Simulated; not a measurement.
# Where Sc sits on Pd(100)

Sc atoms on one face of a Pd(100) slab of four planes, one for every nine atoms of the outermost plane. The atoms were relaxed with PBE. Deeper planes are drawn paler.

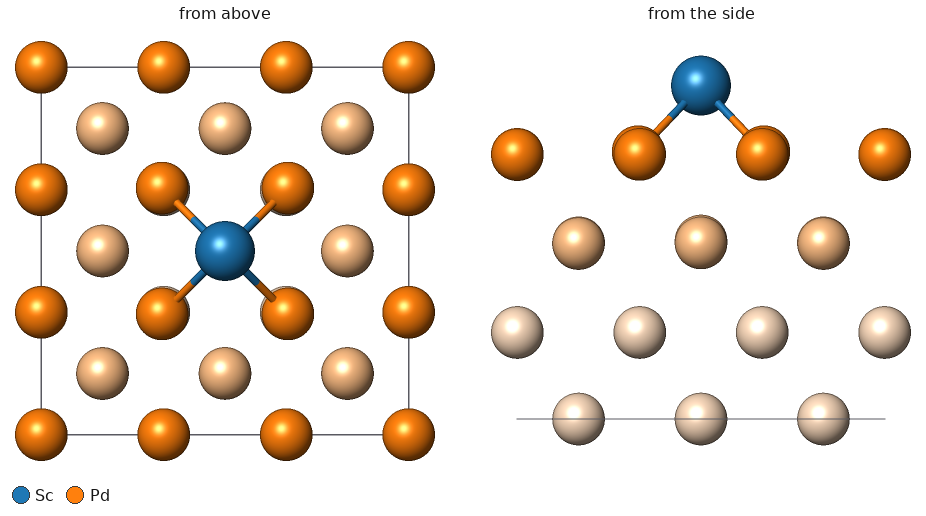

Each Sc sits in a hollow between four atoms, 1.52 Å above the outermost plane of Pd, with Sc–Pd distances of 2.49 Å. Whether another site would be lower in energy isn't told by this run.

The run (relaxation of atoms, PBE, ScPd36, 37 atoms, k-mesh 4×4×1, cutoff 420 eV) took 32 min on 4 threads of Arm Neoverse V1, shared host.
